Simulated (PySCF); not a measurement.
```csv
atom,x (Å),y (Å),z (Å)
Si,0.1529,0.5281,0.6975
C,0.1621,0.1014,2.5156
C,0.6944,0.8653,3.4770
H,-0.3072,-0.8490,2.8021
H,1.1766,1.8244,3.2533
H,0.6763,0.5737,4.5335
C,1.8924,0.8022,0.0502
C,3.0064,0.5478,0.7474
H,2.0130,1.2247,-0.9579
H,2.9656,0.1356,1.7619
H,4.0065,0.7396,0.3412
C,-0.8194,2.0981,0.3813
C,-1.5182,2.7492,1.3186
H,-0.8173,2.5183,-0.6343
H,-1.5621,2.3906,2.3533
H,-2.0752,3.6676,1.0998
O,-0.5906,-0.7903,-0.0052
C,-0.6642,-1.2708,-1.3378
C,0.6020,-2.0680,-1.6426
C,-1.8897,-2.1765,-1.3866
C,-0.8257,-0.1175,-2.3258
H,0.5580,-2.5144,-2.6479
H,1.4916,-1.4230,-1.5878
H,0.7223,-2.8754,-0.9056
H,-1.7885,-2.9816,-0.6442
H,-2.0111,-2.6294,-2.3820
H,-2.7952,-1.6008,-1.1448
H,0.0542,0.5454,-2.3127
H,-1.7158,0.4799,-2.0782
H,-0.9377,-0.4964,-3.3526
```

Geometry: PBE0-D3(BJ)/def2-SVP.

Theory: PBE0/pcSseg-1, SCF density, gas phase, non-relativistic (PySCF 2.14.0).

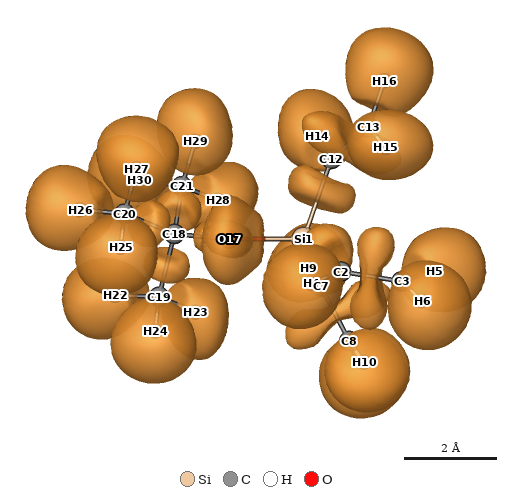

C10H18OSi (Si(vinyl)3(OtBu)). Isosurface of the electron localisation function at 0.75 (orange), seen at a tilt. Only the valence region is drawn (cores and ρ < 0.01 e/Å³ removed).

**Identify the bonds, lone pairs and shells in this picture.**

The ELF exceeds this value in six regions between bonded C–C atoms (shared pairs), three regions between bonded C–Si atoms (shared pairs), 18 regions around hydrogen nuclei and one region on O in which the atom's valence shell and bonds are merged.

Values along some short contacts:
C–C (1.34 Å): the ELF peaks at about 0.90 between the atoms: a multiple bond. C–O (1.42 Å): the ELF peaks at about 0.90 between the atoms: a polar covalent bond.

The PBE0/pcSseg-1 NMR shielding run behind this (30 atoms in its input) took 59 s of wall time on 2 threads of Intel Xeon 6975P-C, with a peak memory of 2.4 GiB. The host was shared, so the time is rough.
